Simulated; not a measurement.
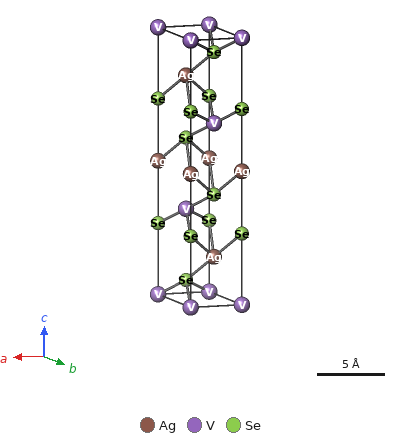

**Figure 1.** The structure (ball-and-stick view of the cell 3 times as large as that of the calculation, set on its symmetry axes, seen at an oblique angle). An atom can appear more than once, as a periodic image. Near neighbours in the periodic cell (some may lie outside the picture): Ag has 6 Se at 3.09 Å; V has 6 Se at 2.65 Å; Se has 3 Ag at 3.09 Å and 3 V at 2.65 Å.

**Single-point calculation, with input and output: VAgSe$_{2}$ (part 1 of 2)**

- system: VAgSe$_{2}$ (R-3m, 4 atoms in the cell)
- method: DFT PBE+U, scalar-relativistic, plane waves, PAW, Ueff = 6 eV on V atom 2 d

The structure was built on a prototype by a generator; it need not be a known phase. The run did not end well. It belongs to a series of runs on one base structure; here: random orbitals: random, high filling.

Input file:
```yaml
crystal:
  lattice:
    - [1.94651684, 1.12382202, 7.06659891]
    - [-1.94651684, 1.12382202, 7.06659891]
    - [0.0, -2.24764404, 7.06659891]
  atoms:
    - { symbol: Ag, position: [0.5, 0.5, 0.5] }
    - { symbol: V, position: [0.0, 0.0, 0.0], spin: 2.0 }
    - { symbol: Se, position: [0.2667, 0.2667, 0.2667] }
    - { symbol: Se, position: [0.7333, 0.7333, 0.7333] }
basis:
  ecutwfc: 420
  ecutrho_ratio: 4
kpoints:
  mp_grid: { grid: [6, 6, 6] }
hamiltonian:
  xc: pbe
  hubbard:
    sites:
      - { site: 1, l: d, u_eff: 6.0, starting_ns: [{ spin: up, occupation_matrix: s1up }, { spin: down, occupation_matrix: s1down }] }
    occupation_matrices:
      s1up:
        matrix:
          - [0.44308, -0.17768, -0.40766, 0.14147, -0.07182]
          - [-0.17768, 0.89992, -0.13, 0.0107, -0.11437]
          - [-0.40766, -0.13, 0.52545, -0.16254, 0.12326]
          - [0.14147, 0.0107, -0.16254, 0.07341, -0.0366]
          - [-0.07182, -0.11437, 0.12326, -0.0366, 0.05813]
      s1down:
        matrix:
          - [0.02, 0.0, 0.0, 0.0, 0.0]
          - [0.0, 0.02, 0.0, 0.0, 0.0]
          - [0.0, 0.0, 0.02, 0.0, 0.0]
          - [0.0, 0.0, 0.0, 0.02, 0.0]
          - [0.0, 0.0, 0.0, 0.0, 0.02]
    ns_hold: { iters: 5 }
scf:
  occupations: { method: gaussian, width: 0.05 }
  lower_state_search: "off"
  max_iter: 150
output:
  forces: true
  stress: true
  eigenvalues: true
  populations: true
  hubbard: { sites: [{ site: 1, l: d }] }
magnetization:
  spin_polarized: true
```

Machine: 2 threads of Arm Neoverse N1, 16 GiB of memory available, shared host.

Launch command:
```bash
dft run input.yaml --threads 2 --pin off --max-ram 3072MiB --backend cpu --events-out ev --progress --plain --runs-dir out
```

The program's output:
```
Warning: crystal.symmetry: narrowed to the stabiliser of the occupation matrices — unitary ops 12 → 2; lowered by the specified shell (site 1, l: d); largest admitted image defect 4.4e-16, smallest excluded 3.6e-1 — at a splitting's scale: the group the occupation matrices' own texture admits
basis.fft_grid_basis auto: the FFT boxes are laid along the combinations [[1, 0, -1], [0, 1, -1], [0, 0, 1]] of the cell's own vectors, 3.893, 3.893 and 7.415 Å long. The dense box has 27×27×50 points. Along the cell's own vectors, as sized, it would have 50×50×50, 3.43 times as many. Of the 12 symmetry operations that the crystal satisfies within crystal.symmetry.tolerance (time reversal apart; of a slab, those that keep its plane) the dense box along the cell's own vectors carries 12, and the one as laid loses 8 of those. basis.fft_grid_basis: typed keeps the cell's own vectors: state it where this run's energies or levels are differenced outside the engine with another run's, or held beside a run that keeps those vectors.
Ag: projections on atomic orbitals take those of the free atom [Ar 3d10] 4s2 4p6 4d10 5s1, of charge +0.00 (hamiltonian.pseudopotentials.projection_atoms); the dataset's partial waves leave at most 1.2e-5 of an orbital's norm unspanned inside its sphere
V: projections on atomic orbitals take those of the free atom [Ne] 3s2 3p6 3d3 4s2, of charge +0.00 (hamiltonian.pseudopotentials.projection_atoms); the dataset's partial waves leave at most 5.8e-7 of an orbital's norm unspanned inside its sphere
Se: projections on atomic orbitals take those of the free atom [Ar] 3d10 4s2 4p4, of charge +0.00 (hamiltonian.pseudopotentials.projection_atoms); the dataset's partial waves leave at most 2.3e-6 of an orbital's norm unspanned inside its sphere
Engine: dft, aarch64-unknown-linux-gnu
Pseudopotentials: kind: paw
Pseudopotential: Ag, paw, valence charge 19, recommended cutoff 420 eV (normal), Ag.paw
Pseudopotential: V, paw, valence charge 13, recommended cutoff 420 eV (normal), V.paw
Pseudopotential: Se, paw, valence charge 16, recommended cutoff 420 eV (normal), Se.paw
Functional definition: PBE
  parameter kappa = 0.804
  parameter beta = 0.06672455060314922
  exchange = pbe_x(kappa = kappa, mu = beta*pi^2/3)
  correlation = pbe_c(beta = beta)
Crystal: 4 atoms, lattice volume = 92.751 Å³
Basis set: ecut = 420 eV, 1823 PW (Γ), FFT grids on a1−a3, a2−a3, a3, exchange–correlation on 54×54×100 points (8 copies of the dense FFT grid, shifted against one another)
Bands: 40, of which v1, the nominal top of the filled ones, is band 32 counted from 1 (31 counted from 0)
Symmetry: 2 space group operations
k-points: 112 of 216
Non-local potential: Ag, projectors of the file, l = 0: 3, l = 1: 2, l = 2: 2, l = 3: 1
Non-local potential: V, projectors of the file, l = 0: 3, l = 1: 2, l = 2: 3, l = 3: 1
Non-local potential: Se, projectors of the file, l = 0: 2, l = 1: 2, l = 2: 3, l = 3: 1
PAW form: soft (Blöchl's): semilocal exchange-correlation on the pseudo side does not see the compensation charge
PAW one-centre angular grid: Ag, 590 points (default); XC on 64 Gauss nodes
PAW one-centre angular grid: V, 590 points (default); XC on 64 Gauss nodes
PAW one-centre angular grid: Se, 590 points (default); XC on 64 Gauss nodes
Initial density: superposition of atomic densities (chi_scale 0.1, normalization cell, long waves kept (reshape's long-wave potential 0.07 eV rms))
Starting moments: Σ|m| = 2 μB on 1 of 4 sites
Initial wavefunctions: pseudopotential atomic-orbital guess
Functional: x = pbe(κ = 0.804, μ = 0.2195149727645171), c = pbe(β = 0.06672455060314922)
```

The run behind this (4 atoms in its input) was stopped at its time limit after 4.4 min of wall time on 2 threads of Arm Neoverse N1. The machine was shared with other jobs. The program was a development build.
